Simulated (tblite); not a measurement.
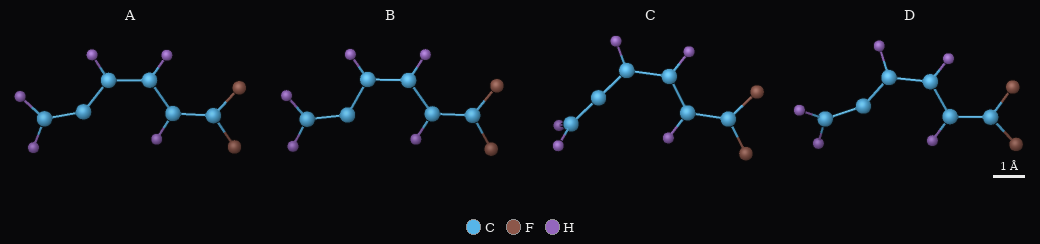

4 geometries from one relaxation of C$_{6}$H$_{5}$F$_{2}$ (multiplicity 2), in shuffled order. A ball-and-stick model, seen at a tilt.

Method: GFN2-xTB geometry optimisation, gas phase (tblite 0.8.0). 

Q: Order the frames from highest to lowest energy.

A: B, A, D, C. They are steps 0, 47, 66, 145, at +129.4 kJ/mol, +91.1 kJ/mol, +87.6 kJ/mol relative to the last. An H atom moves most after the best rigid fit: 1.71 Å. By element the largest moves are H 1.71 Å, C 0.69 Å, F 0.27 Å. Among the contacts that change: C–C 1.467 → 1.328 Å, C–C 1.337 → 1.407 Å, C–C 1.331 → 1.288 Å, C–C 1.443 → 1.402 Å. Among the angles between lasting bonds that change: C–C–C 123.4° → 179.4°, C–C–C 115.3° → 125.5°, F–C–F 118.0° → 110.0°. The energy falls by 129.4 kJ/mol in 145 geometry steps. The run took 0.58 s on 1 thread of Arm Neoverse V2, with other jobs on the host.
